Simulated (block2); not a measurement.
# SiHF3 (SMILES F[SiH](F)F): DMRG/STO-6G

What is the vertical ionisation energy of SiHF3 at DMRG/STO-6G? 

The results are computed with block2 0.5.4.

5 further runs of the same task are left out: 2 that didn't finish, 3 set aside as unsound or not needed.

**1. The molecule**

SiHF3: 5 atoms, total charge 0, spin state singlet. SMILES: `F[SiH](F)F`. The shape is that of a PBE0-D4/def2-TZVP optimisation.

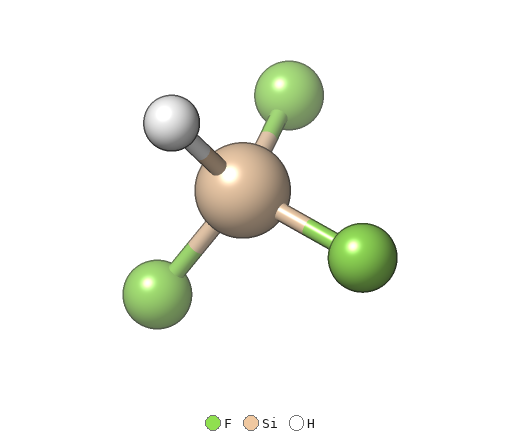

The structure, seen from a chosen angle (fluorine green, silicon light orange, hydrogen white).

**2. A single-point energy at DMRG/STO-6G**

The input, prepare.py:

```python
from pyscf import ao2mo, cc, dft, gto, mcscf, mp, scf
from pyscf.tools import fcidump

mol = gto.M(atom="""
F     -0.447100    -0.082200     1.491300
Si     0.040700     0.001700    -0.001800
F     -0.597100     1.281400    -0.657200
F     -0.495900    -1.263300    -0.767200
H      1.499400     0.062400    -0.065100
""", basis="sto-6g", spin=0, verbose=3)
print("nao: %d" % (mol.nao))
mf = scf.RHF(mol)
mf.conv_tol = 1e-10
mf.max_cycle = 200
mf.kernel()
if not mf.converged:
    mf = mf.newton().run(mf.mo_coeff, mf.mo_occ)
print("E(HF): %.10f" % (mf.e_tot))
# single-reference ladder for comparison
ref = mf
pt = mp.MP2(ref, frozen=8).run()
mycc = cc.CCSD(ref, frozen=8)
mycc.max_cycle = 150
mycc.kernel()
print("E(MP2): %.10f" % (pt.e_tot))
if mycc.converged:
    print(f"E(CCSD): {mycc.e_tot:.10f}")
    print("CCSD(T) total energy: %.10f" % (mycc.e_tot + mycc.ccsd_t()))
    print("T1 diagnostic: %.4f" % (mycc.get_t1_diagnostic()))
# a few density functionals on the same geometry and basis
ks = dft.RKS(mol, xc="pbe0").set(conv_tol=1e-9, verbose=3).run()
if ks.converged:
    print("E(PBE0): %.8f" % (ks.e_tot))
ks = dft.RKS(mol, xc="hse06").set(conv_tol=1e-9, verbose=3).run()
if ks.converged:
    print("E(HSE06): %.8f" % (ks.e_tot))
ks = dft.RKS(mol, xc="m062x").set(conv_tol=1e-9, verbose=3).run()
if ks.converged:
    print(f"E(M06-2X): {ks.e_tot:.8f}")
ks = dft.RKS(mol, xc="tpssh").set(conv_tol=1e-9, verbose=3).run()
if ks.converged:
    print(f"E(TPSSh): {ks.e_tot:.8f}")
# natural orbitals of MP2 give a compact matrix product state
occ_no, mo = mcscf.addons.make_natural_orbitals(mp.MP2(mf, frozen=8).run())
mf.mo_coeff = mo
# FCIDUMP for the DMRG program
cas = mcscf.CASCI(mf, 17, 26)
h1, ecore = cas.get_h1eff()
fcidump.from_integrals("FCIDUMP", h1, cas.get_h2eff(), 17, 26, nuc=ecore, ms=0)
```

The input, dmrg.conf:

```
sym c1
orbitals FCIDUMP
nelec 26
spin 0
irrep 1
occ 2 2 2 2 2 2 2 2 2 2 2 2 2 0 0 0 0
cbias 0.1
schedule
0 37 1E-07 1E-03
4 75 1E-07 1E-04
6 112 1E-07 1E-04
9 150 1E-07 1E-05
12 150 1E-08 0.0
end
maxiter 18
sweep_tol 1E-06
fiedler
mem 1g
num_thrds 1
prefix ./tmp
outputlevel 1
onepdm
```

On the command line:

```console
$ python prepare.py && block2main dmrg.conf
```

The program printed:

```text
$ python prepare.py
nao: 25
converged SCF energy = -585.425378965742
E(HF): -585.4253789657
E(RMP2) = -585.499722943927  E_corr = -0.0743439781853188
E(SCS-RMP2) = -585.504031109114  E_corr = -0.0786521433719512
E(CCSD) = -585.5167518753622  E_corr = -0.09137290962018456
E(MP2): -585.4997229439
E(CCSD): -585.5167518754
CCSD(T) correction = -0.00490989531400533
CCSD(T) total energy: -585.5216617707
T1 diagnostic: 0.0098
converged SCF energy = -586.687835081988
E(PBE0): -586.68783508
converged SCF energy = -586.721947637254
E(HSE06): -586.72194764
converged SCF energy = -586.947499026742
E(M06-2X): -586.94749903
converged SCF energy = -587.097231456547
E(TPSSh): -587.09723146
E(RMP2) = -585.499722943927  E_corr = -0.0743439781853188
E(SCS-RMP2) = -585.504031109114  E_corr = -0.0786521433719512

$ block2main dmrg.conf

[... 34 lines left out ...]
integral sym error =            0
[... 54 lines left out ...]
Final canonical form =  LLLLLLLLLLLLLLLLC 15
DMRG Energy = -585.522327664437967
[... 22 lines left out ...]
Expectation | Direction = backward | BRA bond dimension =  150 | KET bond dimension =  150
Time elapsed =      0.790
NPDM Sorting | Nsites =    17 | Nmaxops =  2 | DotSite = 2 | SymbolFree = T | Compressed = T | LowMem = F | Mem = 2.26 KB
Ttotal =      0.000

DMRG OCC =   2.000 2.000 2.000 1.995 1.996 1.996 1.994 1.994 1.995 1.987 1.971 1.973 1.973 0.042 0.028 0.028 0.028
```

Run time: 84 s. Hardware: 1 thread of Intel Xeon at 2.50GHz (Skylake/Cascade Lake), shared host; peak memory 0.28 GiB.

**3. The doublet cation: a single-point energy at DMRG/STO-6G**

The input, make_fcidump.py:

```python
from pyscf import ao2mo, cc, dft, gto, mcscf, mp, scf
from pyscf.tools import fcidump

geom = """
F
Si 1 1.573002
F 2 1.572886 1 108.25026
F 2 1.572896 3 108.25417 1 117.13177
H 2 1.461334 3 110.66611 4 121.43487
"""
mol = gto.M(
    atom=geom,
    basis="sto-6g",
    charge=1,
    spin=1,
    verbose=3,
)
print("basis functions: %d" % (mol.nao))
mf = scf.ROHF(mol)
mf.conv_tol = 1e-10
mf.max_cycle = 200
mf.kernel()
if not mf.converged:
    mf = mf.newton().run(mf.mo_coeff, mf.mo_occ)
print(f"reference energy: {mf.e_tot:.10f}")
# single-reference ladder for comparison
ref = scf.UHF(mol).run(mf.make_rdm1(), conv_tol=1e-10)
pt = mp.MP2(ref, frozen=8).run()
mycc = cc.CCSD(ref, frozen=8)
mycc.max_cycle = 150
mycc.kernel()
print(f"E(MP2): {pt.e_tot:.10f}")
if mycc.converged:
    print("CCSD total energy: %.10f" % (mycc.e_tot))
    print("CCSD(T) total energy: %.10f" % (mycc.e_tot + mycc.ccsd_t()))
# a few density functionals on the same geometry and basis
ks = dft.UKS(mol, xc="pbe0").set(conv_tol=1e-9, verbose=3).run(mf.make_rdm1())
if ks.converged:
    print(f"E(PBE0): {ks.e_tot:.8f}")
ks = dft.UKS(mol, xc="hse06").set(conv_tol=1e-9, verbose=3).run(mf.make_rdm1())
if ks.converged:
    print(f"E(HSE06): {ks.e_tot:.8f}")
ks = dft.UKS(mol, xc="m062x").set(conv_tol=1e-9, verbose=3).run(mf.make_rdm1())
if ks.converged:
    print(f"E(M06-2X): {ks.e_tot:.8f}")
ks = dft.UKS(mol, xc="tpssh").set(conv_tol=1e-9, verbose=3).run(mf.make_rdm1())
if ks.converged:
    print("E(TPSSh): %.8f" % (ks.e_tot))
# write the integrals of the correlated orbitals
cas = mcscf.CASCI(mf, 17, 25)
h1, ecore = cas.get_h1eff()
fcidump.from_integrals("FCIDUMP", h1, cas.get_h2eff(), 17, 25, nuc=ecore, ms=1)
```

The input, input.conf:

```
sym c1
orbitals FCIDUMP
nelec 25
spin 1
irrep 1
schedule
0 37 1E-08 1E-03
4 75 1E-08 1E-04
6 150 1E-08 1E-04
10 300 1E-08 1E-05
14 300 1E-09 0.0
end
maxiter 20
sweep_tol 1E-06
fiedler
mem 2g
num_thrds 1
prefix ./tmp
outputlevel 2
onepdm
```

On the command line:

```console
$ python make_fcidump.py && block2main input.conf
```

The program printed:

```text
$ python make_fcidump.py
basis functions: 25
converged SCF energy = -585.020257015569
reference energy: -585.0202570156
converged SCF energy = -585.033421151114  <S^2> = 0.80650244  2S+1 = 2.0557261
E(UMP2) = -585.147061202909  E_corr = -0.11364005179498
E(SCS-UMP2) = -585.14427139763  E_corr = -0.110850246516089
E(UCCSD) = -585.173467847717  E_corr = -0.1400466966030622
E(MP2): -585.1470612029
CCSD total energy: -585.1734678477
UCCSD(T) correction = -0.0141523124439836
CCSD(T) total energy: -585.1876201602
converged SCF energy = -586.34332320752  <S^2> = 0.75891648  2S+1 = 2.0088967
E(PBE0): -586.34332321
converged SCF energy = -586.377932793545  <S^2> = 0.75877112  2S+1 = 2.008752
E(HSE06): -586.37793279
converged SCF energy = -586.577125633801  <S^2> = 0.76352951  2S+1 = 2.0134841
E(M06-2X): -586.57712563
converged SCF energy = -586.76821204789  <S^2> = 0.75674392  2S+1 = 2.0067326
E(TPSSh): -586.76821205

$ block2main input.conf

[... 77 lines left out ...]
 --> Site =    9-  10 .. Mmps =   37 Ndav =   7 E =   -585.0920594308 Error = 4.50e-07 FLOPS = 1.29e+08 Tdav = 0.04 T = 0.09
[... 66 lines left out ...]
 <-- Site =   14-  15 .. Mmps =    7 Ndav =   1 E =   -585.1661546970 Error = 0.00e+00 FLOPS = 1.82e+08 Tdav = 0.00 T = 0.02
[... 57 lines left out ...]
 <-- Site =    6-   7 .. Mmps =   75 Ndav =   7 E =   -585.1804904479 Error = 3.28e-05 FLOPS = 3.37e+09 Tdav = 0.21 T = 0.36
[... 66 lines left out ...]
 --> Site =    1-   2 .. Mmps =   10 Ndav =   1 E =   -585.1882408404 Error = 0.00e+00 FLOPS = 4.58e+08 Tdav = 0.01 T = 0.05
[... 57 lines left out ...]
 --> Site =    9-  10 .. Mmps =  300 Ndav =   6 E =   -585.1905927092 Error = 4.61e-07 FLOPS = 7.29e+09 Tdav = 2.18 T = 3.19
[... 66 lines left out ...]
 <-- Site =   14-  15 .. Mmps =   10 Ndav =   1 E =   -585.1907307144 Error = 0.00e+00 FLOPS = 1.14e+09 Tdav = 0.01 T = 0.10
[... 57 lines left out ...]
 <-- Site =    6-   7 .. Mmps =  300 Ndav =   7 E =   -585.1908124169 Error = 5.24e-06 FLOPS = 9.38e+09 Tdav = 6.07 T = 7.14
[... 93 lines left out ...]
 <-- Site =    5-   6 .. Nterms =           23 Error =  0.000022149649/ 0.000000000000 FLOPS = 6.72e+09 Tmult = 0.03 T = 0.15
 <-- Site =    4-   5 .. Nterms =           25 Error =  0.000025496200/ 0.000000000000 FLOPS = 4.97e+09 Tmult = 0.02 T = 0.14
 <-- Site =    3-   4 .. Nterms =           27 Error =  0.000000000000/ 0.000000000000 FLOPS = 2.07e+09 Tmult = 0.01 T = 0.13
 <-- Site =    2-   3 .. Nterms =           29 Error =  0.000000000000/ 0.000000000000 FLOPS = 8.63e+08 Tmult = 0.01 T = 0.15
 <-- Site =    1-   2 .. Nterms =           31 Error =  0.000000000000/ 0.000000000000 FLOPS = 6.34e+08 Tmult = 0.01 T = 0.12
 <-- Site =    0-   1 .. Nterms =           33 Error =  0.000000000000/ 0.000000000000 FLOPS = 4.46e+08 Tmult = 0.00 T = 0.05
[... 7 lines left out ...]
NPDM Sorting | Nsites =    17 | Nmaxops =  2 | DotSite = 2 | SymbolFree = T | Compressed = T | LowMem = F | Mem = 2.26 KB
 Site =     0 ..  T = 0.000
 Site =     1 ..  T = 0.000
 Site =     2 ..  T = 0.000
 Site =     3 ..  T = 0.000
 Site =     4 ..  T = 0.000
 Site =     5 ..  T = 0.000
 Site =     6 ..  T = 0.000
 Site =     7 ..  T = 0.000
 Site =     8 ..  T = 0.000
 Site =     9 ..  T = 0.000
 Site =    10 ..  T = 0.000
 Site =    11 ..  T = 0.000
 Site =    12 ..  T = 0.000
 Site =    13 ..  T = 0.000
 Site =    14 ..  T = 0.000
 Site =    15 ..  T = 0.000
Ttotal =      0.001

DMRG OCC =   1.997 1.997 1.997 1.978 1.948 1.983 1.983 1.989 1.964 1.964 1.949 1.949 1.098 0.070 0.046 0.046 0.041
```

Wall time 6.9 min (1 thread of Intel Xeon at 2.50GHz (Skylake/Cascade Lake), shared host); peak memory 0.55 GiB.

**4. Outcome**

Level: DMRG/STO-6G, 8 core orbitals frozen.

| quantity | value |
| --- | --- |
| run 1, DMRG/STO-6G: total energy | -585.52233 Eh |
| run 1, DMRG/STO-6G: T1 diagnostic of the CCSD step | 0.010 |
| doublet cation: total energy | -585.19102 Eh |
| vertical ionisation energy (to the doublet cation) | 9.015 eV |

Removing an electron at fixed nuclei costs 9.02 eV (870 kJ/mol). In a minimal basis such a difference can be off by several eV, whatever the method.
